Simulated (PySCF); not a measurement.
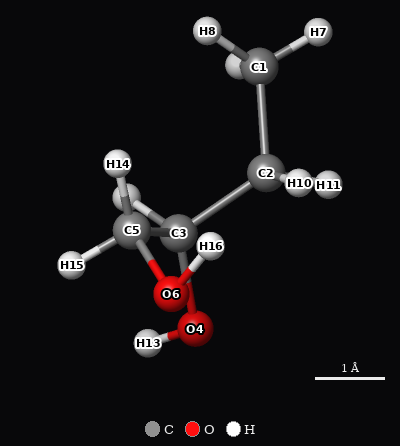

The input geometry (ball-and-stick view, seen at an oblique angle; atoms are numbered from 1 in the order of the input). Bond lengths as drawn: C–C 1.51 to 1.60 Å, C–H 1.01 to 1.13 Å, C–O 1.42 to 1.54 Å and H–O 0.95 to 1.04 Å.

## NMR shielding calculation, with input and output: C₄H₁₀O₂

C₄H₁₀O₂ (1,2-butanediol), SMILES CC[C@@H](O)CO, computed with GIAO PBE/pcSseg-1 NMR shielding, non-relativistic, gas phase (PySCF 2.14.0).

The geometry comes from this level: GFN2-xTB, MD frame at 6975 fs, 900 K. Figures and captions count atoms from 1; the log counts them from 0 in places.

**Input**
```
{"job": {"kind": "nmr", "xc": "PBE", "basis": "pcSseg-1", "pop": false}, "charge": 0, "multiplicity": 1}
C      2.418924     7.766527     1.186710
C      2.384710     6.519242     2.188765
C      2.271969     5.081145     1.563382
O      3.142694     4.004670     2.229721
C      0.783734     4.814532     1.532665
O      0.309544     4.371830     2.797032
H      2.741987     8.648514     1.552278
H      1.541710     7.831341     0.549682
H      3.259282     7.588492     0.553757
H      1.703176     6.689622     2.992919
H      3.332982     6.828100     2.726210
H      2.508403     5.093480     0.466496
H      3.492920     3.428861     1.567107
H      0.134697     5.550243     1.048234
H      0.706793     3.906457     1.047046
H     -0.088058     5.292272     3.086303
```

The first line tells a small driver script what to run in PySCF; the rest is the geometry in Å.

Hardware: 1 CPU thread, shared host.

Run as:
```bash
OMP_NUM_THREADS=1 python <driver script> task.json out
```

**Output**
```
coarse grid: 12720 points
cycle   1  E = -308.1041284939  dE =  4.410e-01  |g| = 1.037e+00  |ddm| = 3.318e+00
cycle   2  E = -307.3960413377  dE =  7.081e-01  |g| = 2.133e+00  |ddm| = 3.643e+00
cycle   3  E = -308.3000946128  dE = -9.041e-01  |g| = 2.800e-01  |ddm| = 3.028e+00
cycle   4  E = -308.3157872303  dE = -1.569e-02  |g| = 1.032e-01  |ddm| = 3.029e-01
cycle   5  E = -308.3183273036  dE = -2.540e-03  |g| = 1.967e-02  |ddm| = 9.799e-02
cycle   6  E = -308.3183958698  dE = -6.857e-05  |g| = 9.681e-03  |ddm| = 2.396e-02
cycle   7  E = -308.3184156027  dE = -1.973e-05  |g| = 1.851e-03  |ddm| = 7.949e-03
cycle   8  E = -308.3184161092  dE = -5.065e-07  |g| = 9.177e-04  |ddm| = 2.115e-03
final grid: 120968 points
cycle   9  E = -308.3971721472  dE = -1.658e-05  |g| = 2.175e-02  |ddm| = 3.990e-02
cycle  10  E = -308.3968506806  dE =  3.215e-04  |g| = 4.572e-02  |ddm| = 4.863e-02
cycle  11  E = -308.3972657113  dE = -4.150e-04  |g| = 4.297e-03  |ddm| = 3.555e-02
cycle  12  E = -308.3972696038  dE = -3.892e-06  |g| = 5.597e-04  |ddm| = 3.875e-03
cycle  13  E = -308.3972696794  dE = -7.555e-08  |g| = 9.941e-05  |ddm| = 6.721e-04
cycle  14  E = -308.3972696815  dE = -2.180e-09  |g| = 3.384e-05  |ddm| = 1.318e-04
cycle  15  E = -308.3972696818  dE = -2.314e-10  |g| = 1.195e-05  |ddm| = 3.385e-05
```

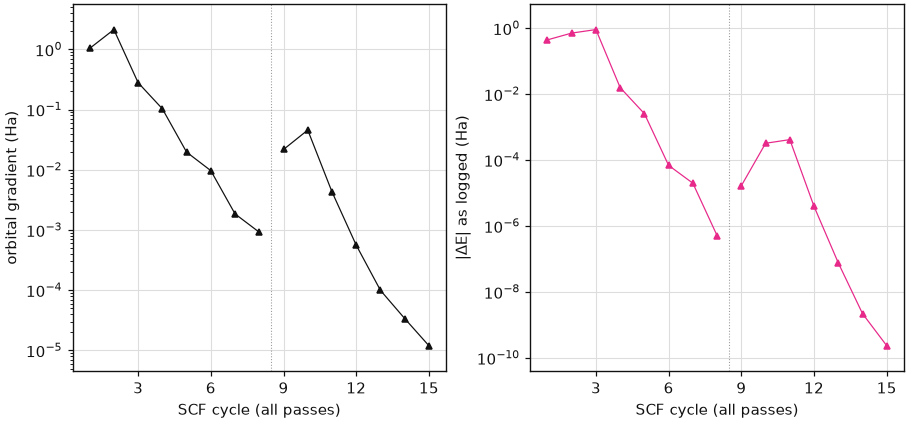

Convergence of the self-consistent field: orbital gradient and size of the energy change against the SCF cycle. The dotted line marks the change from a coarse to the final integration grid. The first 8 cycles use a coarse grid, the final grid takes over at cycle 9, and the field converges after 15 cycles in all.

```
converged SCF energy = -308.3972696818

GIAO shielding tensors (ppm)
atom      isotropic    diamagn.    paramagn.     s11        s22        s33       span
  0 C      171.549     242.350     -70.801    149.002    167.800    197.846     48.843
  1 C      156.427     224.988     -68.561    130.397    155.162    183.721     53.324
  2 C       90.646     242.075    -151.429     50.345     85.629    135.962     85.617
  3 O      256.088     391.296    -135.208    198.344    246.829    323.091    124.747
  4 C      113.137     258.888    -145.751     86.239    111.442    141.731     55.492
  5 O      290.741     375.789     -85.048    241.835    299.777    330.612     88.777
  6 H       32.313      21.942      10.371     28.140     29.209     39.588     11.448
  7 H       31.070      27.690       3.380     26.349     29.376     37.485     11.136
  8 H       31.221      28.298       2.922     26.990     29.814     36.858      9.868
  9 H       30.306      25.183       5.123     25.751     30.891     34.275      8.524
 10 H       28.616      20.376       8.240     22.838     28.871     34.139     11.301
 11 H       27.411      32.335      -4.925     24.396     27.870     29.967      5.571
 12 H       30.491      36.635      -6.144     23.090     25.382     43.002     19.912
 13 H       27.750      37.260      -9.509     23.425     28.209     31.617      8.192
 14 H       28.222      43.331     -15.110     22.661     29.278     32.726     10.065
 15 H       28.488      26.923       1.564     19.402     28.294     37.767     18.364
```

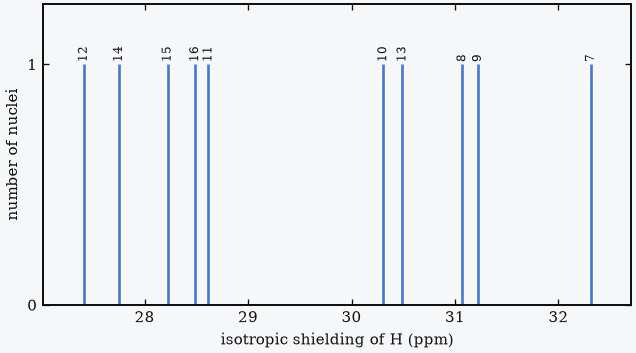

Isotropic shieldings of the hydrogen nuclei in this fixed geometry, labelled by atom number; shielding grows to the right, so chemical shift grows to the left. The least shielded is H12 (27.4 ppm), the most shielded H7 (32.3 ppm).

**Key numbers**

| quantity | value |
| --- | --- |
| outcome | converged |
| total energy | −308.397270 hartree |
| HOMO | −5.71 eV |
| LUMO | −0.20 eV |
| dipole moment | 2.99 D |
| isotropic shielding, C | 90.6 to 171.5 ppm |
| isotropic shielding, O | 256.1 to 290.7 ppm |
| isotropic shielding, H | 27.4 to 32.3 ppm |
| wall time | 18 s |
| peak memory | 0.6 GiB |

Hardware used: one thread of Arm Neoverse V2. The machine was shared with other jobs.
